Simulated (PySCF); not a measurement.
# Run report: GeClF, geometry relaxation

The run: geometry relaxation of GeClF. Method and program: PBE/cc-pVDZ, RKS, dispersion D3(BJ), sfX2C, COSMO solvent water (PySCF 2.14.0).

The atoms were displaced at random from an optimised geometry. Figures and captions count atoms from 1; the log counts them from 0 in places.

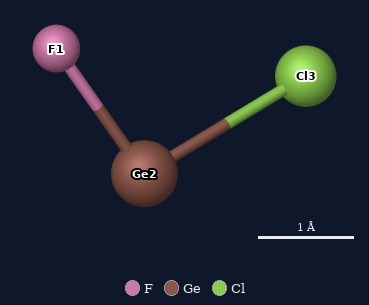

Figure 1. The input geometry (ball-and-stick view, seen at a tilt; atoms are numbered from 1 in the order of the input). Sticks mark near contacts.

The input (calc.py)
```python
# [F][Ge][Cl]
from pyscf import gto, dft, solvent
from pyscf.geomopt.geometric_solver import kernel as optimise

mol = gto.M(
    atom='mol.xyz',
    max_memory=1860,
    verbose=3,
    charge=0,
    spin=0,
    basis='cc-pvdz',
)

ks = dft.RKS(mol, xc='pbe')
ks = ks.x2c()
ks = ks.PCM()
ks.with_solvent.method = 'COSMO'
ks.with_solvent.eps = 78.3553
ks.disp = 'd3bj'
converged, mol_eq = optimise(ks, maxsteps=100)
print('converged:', converged)
print(mol_eq.tostring())

ks.reset(mol_eq)
mol = mol_eq
ks.kernel()
e_final = ks.e_tot
print('E = %.10f Eh' % e_final)
```

File mol.xyz
```
3

F      0.020999     1.467434     0.188187
Ge    -0.758295     0.103460    -0.410483
Cl     0.658783    -1.503802     0.210466
```

Hardware: 1 thread of Arm Neoverse V1, 24 GiB of memory available, shared host.

Command:
```bash
OMP_NUM_THREADS=1 python calc.py
```

Output
```
#|     Arguments passed to driver run_optimizer():      |#
customengine              <pyscf.geomopt.geometric_solver.PySCFEngine object>
maxiter                   100
----------------------------------------------------------
Custom engine selected.
Bonds will be generated from interatomic distances less than 1.20 times sum of covalent radii
9 internal coordinates being used (instead of 9 Cartesians)
Internal coordinate system (atoms numbered from 1):
Distance 1-2
Distance 2-3
Angle 1-2-3
Translation-X 1-3
Translation-Y 1-3
Translation-Z 1-3
Rotation-A 1-3
Rotation-B 1-3
Rotation-C 1-3
<class 'geometric.internal.Distance'> : 2
<class 'geometric.internal.Angle'> : 1
<class 'geometric.internal.TranslationX'> : 1
<class 'geometric.internal.TranslationY'> : 1
<class 'geometric.internal.TranslationZ'> : 1
<class 'geometric.internal.RotationA'> : 1
<class 'geometric.internal.RotationB'> : 1
<class 'geometric.internal.RotationC'> : 1
> ===== Optimization Info: ====
> Job type: Energy minimization
> Maximum number of optimization cycles: 100
> Initial / maximum trust radius (Angstrom): 0.100 / 0.300
> Convergence Criteria:
> Will converge when all 5 criteria are reached:
>  |Delta-E| < 1.00e-06
>  RMS-Grad  < 3.00e-04
>  Max-Grad  < 4.50e-04
>  RMS-Disp  < 1.20e-03
>  Max-Disp  < 1.80e-03
> === End Optimization Info ===

Geometry optimization cycle 1
Cartesian coordinates (Angstrom)
 Atom        New coordinates             dX        dY        dZ
   F   0.020999   1.467434   0.188187    0.000000  0.000000  0.000000
  Ge  -0.758295   0.103460  -0.410483    0.000000  0.000000  0.000000
  Cl   0.658783  -1.503802   0.210466    0.000000  0.000000  0.000000

WARN: Mole.unit (angstrom) is changed to Bohr

WARN: PCM is an experimental feature. It is still in testing.
Features and APIs may be changed in the future.

converged SCF energy = -2654.94868378204
--------------- PCMsfX2C1eRKS_Scanner (+PCM) gradients ---------------
         x                y                z
0 F    -0.0327022664    -0.0522035258    -0.0246703073
1 Ge     0.0381860761     0.0487700390     0.0272703006
2 Cl    -0.0054658747     0.0033361195    -0.0027019272
----------------------------------------------
cycle 1: E = -2654.94868378  dE = -2654.95  norm(grad) = 0.0950365
Step    0 : Gradient = 5.487e-02/6.768e-02 (rms/max) Energy = -2654.9486837820
Hessian Eigenvalues: 5.00000e-02 5.00000e-02 5.00000e-02 ... 1.75008e-01 2.50000e-01 3.82634e-01

Geometry optimization cycle 2
Cartesian coordinates (Angstrom)
 Atom        New coordinates             dX        dY        dZ
   F   0.044468   1.502537   0.208362    0.023469  0.035103  0.020175
  Ge  -0.792234   0.076745  -0.431703   -0.033939 -0.026715 -0.021220
  Cl   0.668683  -1.509099   0.214747    0.009900 -0.005297  0.004281

WARN: PCM is an experimental feature. It is still in testing.
Features and APIs may be changed in the future.

converged SCF energy = -2654.95515014182
--------------- PCMsfX2C1eRKS_Scanner (+PCM) gradients ---------------
         x                y                z
0 F    -0.0050199432    -0.0068153245    -0.0036651284
1 Ge     0.0054516456     0.0072413319     0.0039408914
2 Cl    -0.0004898593    -0.0005121082    -0.0002997412
----------------------------------------------
cycle 2: E = -2654.95515014  dE = -0.00646636  norm(grad) = 0.0135411
Step    1 : Displace = 3.932e-02/4.914e-02 (rms/max) Trust = 1.000e-01 (=) Grad = 7.818e-03/9.884e-03 (rms/max) E (change) = -2654.9551501418 (-6.466e-03) Quality = 1.075
Hessian Eigenvalues: 4.99960e-02 5.00000e-02 5.00000e-02 ... 1.75517e-01 2.43335e-01 3.36789e-01

Geometry optimization cycle 3
Cartesian coordinates (Angstrom)
 Atom        New coordinates             dX        dY        dZ
   F   0.052814   1.502409   0.213772    0.008346 -0.000128  0.005410
  Ge  -0.800420   0.072626  -0.436937   -0.008186 -0.004119 -0.005234
  Cl   0.670672  -1.501663   0.215464    0.001989  0.007435  0.000717

WARN: PCM is an experimental feature. It is still in testing.
Features and APIs may be changed in the future.

converged SCF energy = -2654.95533826707
--------------- PCMsfX2C1eRKS_Scanner (+PCM) gradients ---------------
         x                y                z
0 F    -0.0012832654    -0.0016581470    -0.0009004711
1 Ge     0.0011020598     0.0019703028     0.0008626907
2 Cl     0.0000853437    -0.0003948497     0.0000420253
----------------------------------------------
cycle 3: E = -2654.95533827  dE = -0.000188125  norm(grad) = 0.00334857
Step    2 : Displace = 9.356e-03/1.186e-02 (rms/max) Trust = 1.414e-01 (+) Grad = 1.933e-03/2.417e-03 (rms/max) E (change) = -2654.9553382671 (-1.881e-04) Quality = 1.234
Hessian Eigenvalues: 4.98168e-02 5.00000e-02 5.00000e-02 ... 1.74149e-01 2.10028e-01 2.97491e-01

Geometry optimization cycle 4
Cartesian coordinates (Angstrom)
 Atom        New coordinates             dX        dY        dZ
   F   0.057425   1.502658   0.215784    0.004611  0.000249  0.002012
  Ge  -0.801833   0.072024  -0.438598   -0.001413 -0.000602 -0.001661
  Cl   0.671617  -1.497666   0.214983    0.000945  0.003997 -0.000481

WARN: PCM is an experimental feature. It is still in testing.
Features and APIs may be changed in the future.

converged SCF energy = -2654.95535183415
--------------- PCMsfX2C1eRKS_Scanner (+PCM) gradients ---------------
         x                y                z
0 F    -0.0001056934    -0.0001103404    -0.0000353214
1 Ge    -0.0000970874     0.0001745729    -0.0000265656
2 Cl     0.0000937968    -0.0001448632     0.0000759163
----------------------------------------------
cycle 4: E = -2654.95535183  dE = -1.35671e-05  norm(grad) = 0.000317408
Step    3 : Displace = 3.444e-03/3.966e-03 (rms/max) Trust = 2.000e-01 (+) Grad = 1.833e-04/2.015e-04 (rms/max) E (change) = -2654.9553518341 (-1.357e-05) Quality = 1.037
Hessian Eigenvalues: 4.72809e-02 5.00000e-02 5.00000e-02 ... 1.62706e-01 2.20360e-01 2.95803e-01

Geometry optimization cycle 5
Cartesian coordinates (Angstrom)
 Atom        New coordinates             dX        dY        dZ
   F   0.059498   1.503483   0.216072    0.002073  0.000824  0.000288
  Ge  -0.800630   0.073023  -0.438653    0.001203  0.000999 -0.000055
  Cl   0.672236  -1.496580   0.214268    0.000620  0.001086 -0.000715

WARN: PCM is an experimental feature. It is still in testing.
Features and APIs may be changed in the future.

converged SCF energy = -2654.95535198139
--------------- PCMsfX2C1eRKS_Scanner (+PCM) gradients ---------------
         x                y                z
0 F    -0.0000238634     0.0000076548     0.0000278033
1 Ge    -0.0001100495    -0.0000317286    -0.0000576843
2 Cl     0.0000227740    -0.0000563695     0.0000460069
----------------------------------------------
cycle 5: E = -2654.95535198  dE = -1.47244e-07  norm(grad) = 0.000153815
```

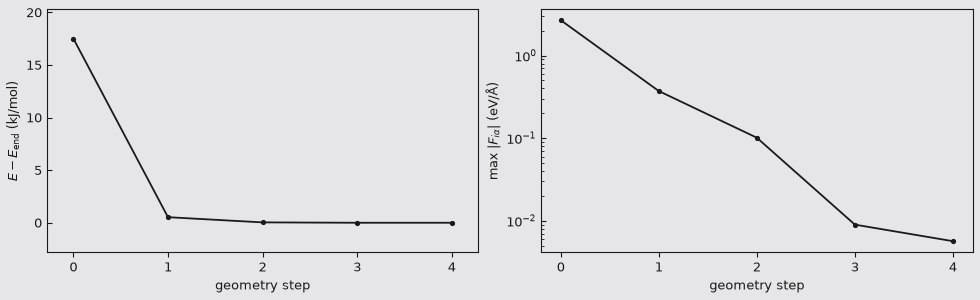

Figure 2. Progress of the relaxation, step by step (steps are counted from 0).

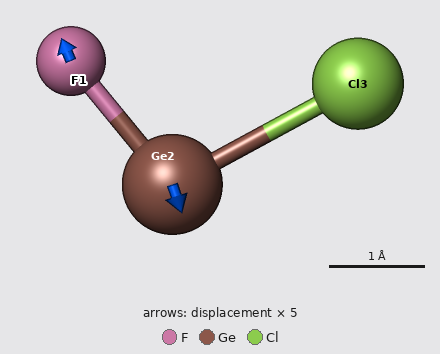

Figure 3. The starting structure with the displacements as blue arrows, magnified 5 times (ball-and-stick view, seen on its broad side). The two geometries are laid on each other by the best rigid fit. Ge2 moves most after the best rigid fit: 0.065 Å. Largest moves by element: Ge 0.065 Å, F 0.053 Å, Cl 0.013 Å. Among the contacts that change: F1–Ge2 1.681 → 1.793 Å, Ge2–Cl3 2.231 → 2.249 Å. Among the angles that change: F1–Ge2–Cl3 101.0° → 97.9°. Over 4 geometry steps the energy falls by 17.5 kJ/mol. The largest force component goes from 2.7 to 0.0057 eV/Å. (Atoms are counted from 1 in the order of the input.)

```
Step    4 : Displace = 3.626e-04/4.560e-04 (rms/max) Trust = 2.828e-01 (+) Grad = 8.880e-05/1.282e-04 (rms/max) E (change) = -2654.9553519814 (-1.472e-07) Quality = 0.376
Hessian Eigenvalues: 4.72809e-02 5.00000e-02 5.00000e-02 ... 1.62706e-01 2.20360e-01 2.95803e-01
Converged! =D

converged: True
F           0.05949818        1.50348277        0.21607170
Ge         -0.80063029        0.07302318       -0.43865313
Cl          0.67223627       -1.49658030        0.21426793

WARN: PCM is an experimental feature. It is still in testing.
Features and APIs may be changed in the future.

converged SCF energy = -2654.95535198145
E = -2654.9553519815 Eh
```

Trajectory as extended XYZ (Å, eV, eV/Å), 5 frames, from step=0 to step=4
```
3
Properties=species:S:1:pos:R:3:forces:R:3 step=0 energy=-72244.83410
F     0.0210    1.4674    0.1882    1.6816   2.6844   1.2686
Ge   -0.7583    0.1035   -0.4105   -1.9636  -2.5079  -1.4023
Cl    0.6588   -1.5038    0.2105    0.2811  -0.1716   0.1389
3
Properties=species:S:1:pos:R:3:forces:R:3 step=1 energy=-72245.01006
F     0.0445    1.5025    0.2084    0.2581   0.3505   0.1885
Ge   -0.7922    0.0767   -0.4317   -0.2803  -0.3724  -0.2026
Cl    0.6687   -1.5091    0.2147    0.0252   0.0263   0.0154
3
Properties=species:S:1:pos:R:3:forces:R:3 step=2 energy=-72245.01518
F     0.0528    1.5024    0.2138    0.0660   0.0853   0.0463
Ge   -0.8004    0.0726   -0.4369   -0.0567  -0.1013  -0.0444
Cl    0.6707   -1.5017    0.2155   -0.0044   0.0203  -0.0022
3
Properties=species:S:1:pos:R:3:forces:R:3 step=3 energy=-72245.01554
F     0.0574    1.5027    0.2158    0.0054   0.0057   0.0018
Ge   -0.8018    0.0720   -0.4386    0.0050  -0.0090   0.0014
Cl    0.6716   -1.4977    0.2150   -0.0048   0.0074  -0.0039
3
Properties=species:S:1:pos:R:3:forces:R:3 step=4 energy=-72245.01555
F     0.0595    1.5035    0.2161    0.0012  -0.0004  -0.0014
Ge   -0.8006    0.0730   -0.4387    0.0057   0.0016   0.0030
Cl    0.6722   -1.4966    0.2143   -0.0012   0.0029  -0.0024
```

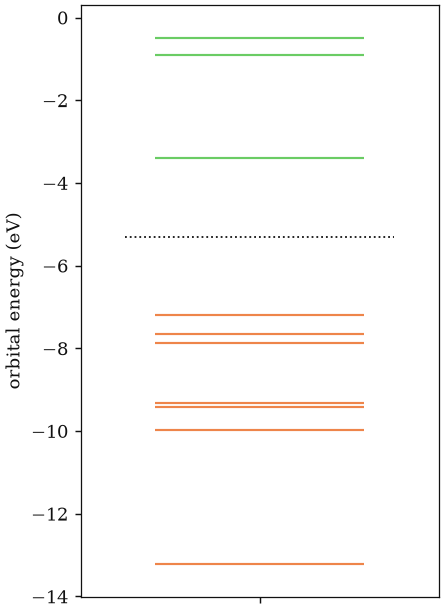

Figure 4. Orbital energies near the frontier; the dotted line parts filled from empty levels, and levels within 0.02 eV of each other stand side by side. Highest filled −7.19 eV, lowest empty −3.40 eV, 3.79 eV apart.

Results in brief

```json
{"quantity": "outcome", "value": "converged"}
{"quantity": "total energy", "value": "−2654.955352 hartree"}
{"quantity": "dispersion energy", "value": "−0.001941 hartree"}
{"quantity": "solvation energy", "value": "−0.006907 hartree"}
{"quantity": "basis functions", "value": "59"}
{"quantity": "HOMO", "value": "−7.19 eV"}
{"quantity": "LUMO", "value": "−3.40 eV"}
{"quantity": "dipole moment", "value": "3.23 D"}
{"quantity": "wall time", "value": "56 s"}
{"quantity": "peak memory", "value": "0.54 GiB"}
```
